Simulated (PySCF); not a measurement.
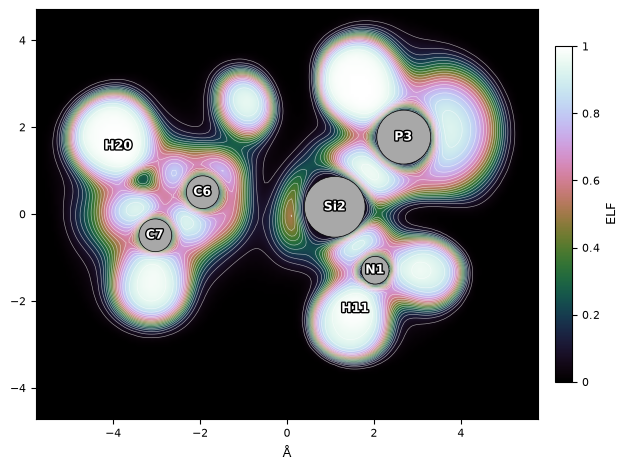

*C5H14NPSi2. ELF on the plane of atoms N1, Si2 and P3. Grey discs cover the atomic cores.*

Geometry: GFN2-xTB.

Method: PBE0/pcSseg-1, SCF density, gas phase, non-relativistic (PySCF 2.14.0).

```xyz
23

N    -2.3960    0.2092    1.9907
Si   -1.6479   -0.1266    0.4663
P    -3.3686   -0.8994   -0.7735
C    -0.2728   -1.4863    0.4572
C     0.7805   -1.0982   -0.5823
C     1.2510    0.3356   -0.3893
C     2.4815    0.5517    0.4500
C     2.5505    0.7342   -1.0307
Si   -0.2039    1.5485   -0.2579
H    -3.2170   -0.3065    2.2638
H    -1.8299    0.4187    2.7961
H    -3.9150    0.3512   -0.9881
H    -2.6683   -0.8594   -1.9651
H     0.1986   -1.5379    1.4407
H    -0.6582   -2.4825    0.2355
H     1.6331   -1.7824   -0.5306
H     0.3457   -1.1975   -1.5834
H     2.5359    1.4303    1.0757
H     2.9676   -0.3131    0.8796
H     3.0810   -0.0066   -1.6128
H     2.6476    1.7369   -1.4197
H    -0.4495    2.1668   -1.5705
H     0.1494    2.6403    0.6583
```

What does the map show?

Answer.
- The plane passes through N, Si, P, C and H nuclei.
- C–C (1.51 Å): the ELF peaks at about 0.85 between the atoms: a shared electron pair.
- Si–N (1.73 Å): the ELF peaks at about 0.90 between the atoms; a shared but strongly polarised pair.
- Si–P (2.26 Å): the ELF peaks at about 0.95 between the atoms; a shared electron pair.
- N–H (1.01 Å): the ELF climbs to about 1 towards the hydrogen, as it does in any bond to H: an ordinary covalent bond to hydrogen.
- The ELF also peaks beside P3, away from the bonds: lone-pair regions.

Timing: the PBE0/pcSseg-1 NMR shielding run behind this (23 atoms in its input) took 58 s of wall time on one thread of Intel Xeon 6975P-C, with a peak memory of 1.1 GiB. The host was shared with other jobs, which can slow a run.
